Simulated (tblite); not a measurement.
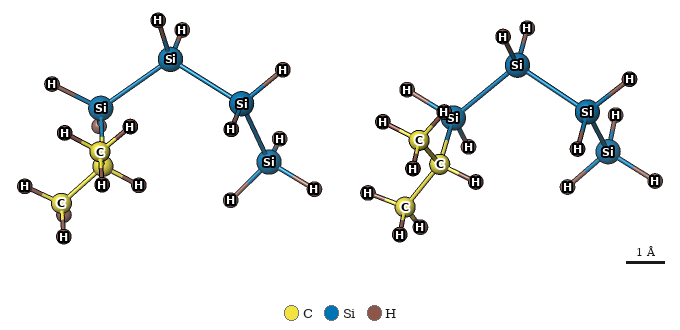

Two geometries of C3H16Si4, drawn at one scale. One is the start of a relaxation, the other its converged end. Style: ball-and-stick. Shown at a tilt.

Method: GFN2-xTB geometry optimisation, gas phase in tblite 0.8.0. 

### Which of the two is the end point?

The left one is the relaxed one. After 218 geometry steps the energy has fallen by 4.50 kcal/mol. The largest move after the best rigid fit is that of an H atom, 0.98 Å. By element the largest moves are H 0.98 Å, C 0.64 Å, Si 0.56 Å. Near-neighbour distances that change, for instance: Si–Si 2.282 → 2.329 Å, H–Si 1.490 → 1.465 Å, Si–Si 2.295 → 2.316 Å, C–H 1.110 → 1.090 Å. Bond angles that change, for instance: Si–Si–Si 107.5° → 114.7°, Si–Si–Si 108.7° → 114.8°, H–Si–H 107.3° → 102.4°. Among other motions, groups turn about Si–Si by about 30°. Cost: 2.6 s on 1 thread of Arm Neoverse V1, on a shared host.
